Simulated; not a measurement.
Consider Cl₂···CH₃F (SMILES ClCl.CF).

```tsv
atom	x (Å)	y (Å)	z (Å)
Cl	-0.2792	0.0943	-4.0554
Cl	-0.1456	-0.5021	-2.1648
C	0.0869	0.1382	1.2764
F	0.0459	-1.0573	0.5848
H	0.9621	0.7040	0.9521
H	0.1533	-0.0785	2.3442
H	-0.8235	0.7012	1.0626
```

Geometry: PBE0-D4/def2-TZVP.

Level of theory: RKS PBE0-D4/def2-TZVPPD.

Question: What can the converged electron density and electron localisation function tell about the bonding?

Answer: Cl2···F4 (2.81 Å): the density falls to about 0.08 e/Å³ on the way; the ELF dips to about 0 between them.
C–F (1.38 Å): ρ at the midpoint is about 2.1 e/Å³, with its minimum of 1.6 e/Å³ about 0.5 Å from C; the ELF peaks at about 0.85 between the atoms: a polar covalent bond.
Cl–Cl (1.99 Å): ρ at the midpoint is about 1.1 e/Å³; the ELF peaks at about 0.80 between the atoms, as expected for localised, covalent bonding.
C–H (1.09 Å): ρ at the midpoint is about 2.1 e/Å³; the ELF climbs to about 1 towards the hydrogen, as it does in any bond to H; a covalent bond by its length.

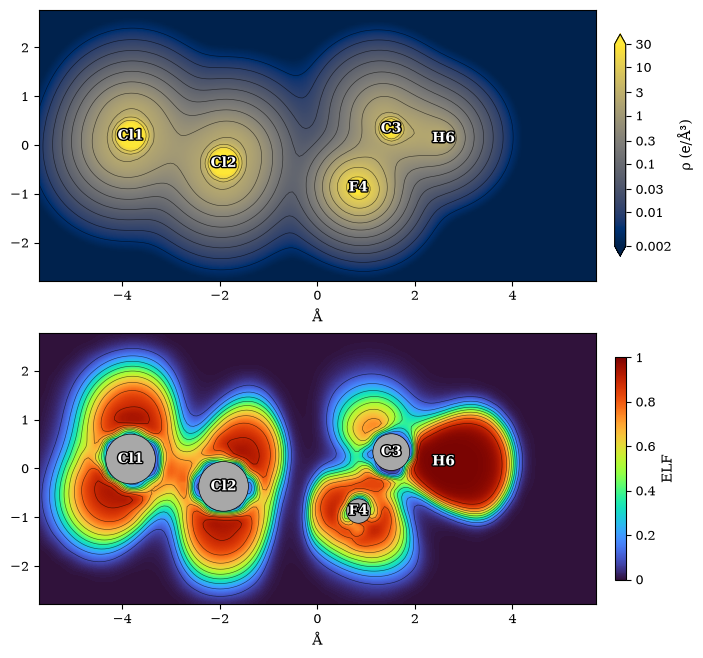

Computed electron density and electron localisation function on the plane of atoms F4, C3 and H6, in this order. Grey discs cover the atomic cores in the ELF map. 

Cost: the PBE0-D4/def2-TZVPPD run behind this (7 atoms in its input) took 0.95 s of wall time on 4 threads of AMD EPYC 9R45. The command was `dft run in.yaml --threads 4 --pin off --events-out ev --progress --plain --max-ram 9574MiB`. The host was shared, so the time is rough. The program was a development build.
